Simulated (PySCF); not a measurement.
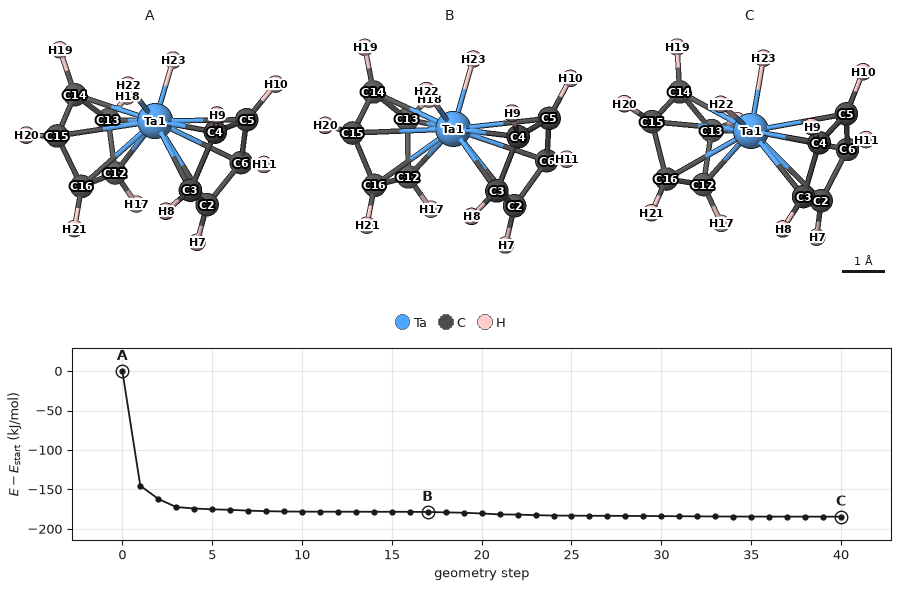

Frames of a relaxation of C₁₀H₁₂Ta (multiplicity 2), marked on the history of the run. A ball-and-stick model, seen from a free direction.

The start comes from GFN1-xTB. Its atoms were then displaced at random by about 0.03 Å.

Level of theory: PBE0-D3(BJ)/def2-SVP geometry optimisation, gas phase in PySCF. 

What happens along the run?

Answer. The relaxation stopped without meeting its thresholds, so the last structure isn't shown to be converged. Over 40 geometry steps the energy falls by 184.5 kJ/mol. H21 moves most after the best rigid fit: 0.79 Å. By element the largest moves are H 0.79 Å, C 0.44 Å, Ta 0.27 Å. Among the contacts that change: Ta1–H23 1.580 → 1.770 Å, Ta1–C14 2.284 → 2.418 Å, C3–C4 1.553 → 1.423 Å, Ta1–H22 1.663 → 1.772 Å. Bond angles that change, for instance: Ta1–C4–H9 134.2° → 120.9°, Ta1–C16–H21 129.7° → 120.7°, C4–C3–H8 118.0° → 125.9°. The run took 58 min on 1 thread of Intel(R) Xeon(R) Platinum 8259CL CPU @ 2.50GHz, with other jobs on the host. From step 0 to 17: H20 moves most (0.24 Å), energy −178.6 kJ/mol. From step 17 to 40: H atoms move most (0.59 Å), energy −5.97 kJ/mol.

| step | E − E(0), kJ/mol |
| --- | --- |
| 0 | 0.00 |
| 1 | -145.26 |
| 2 | -162.01 |
| 3 | -172.33 |
| 4 | -174.17 |
| 5 | -175.23 |
| 6 | -175.82 |
| 7 | -176.89 |
| 8 | -177.54 |
| 9 | -177.96 |
| 10 | -178.13 |
| 12 | -178.25 |
| 13 | -178.28 |
| 15 | -178.34 |
| 16 | -178.36 |
| 18 | -179.05 |
| 19 | -179.55 |
| 21 | -181.67 |
| 23 | -182.59 |
| 24 | -183.10 |
| 26 | -183.38 |
| 27 | -183.44 |
| 29 | -183.68 |
| 31 | -183.96 |
| 32 | -184.12 |
| 34 | -184.36 |
| 35 | -184.40 |
| 37 | -184.46 |
| 38 | -184.49 |
| 40 | -184.52 |
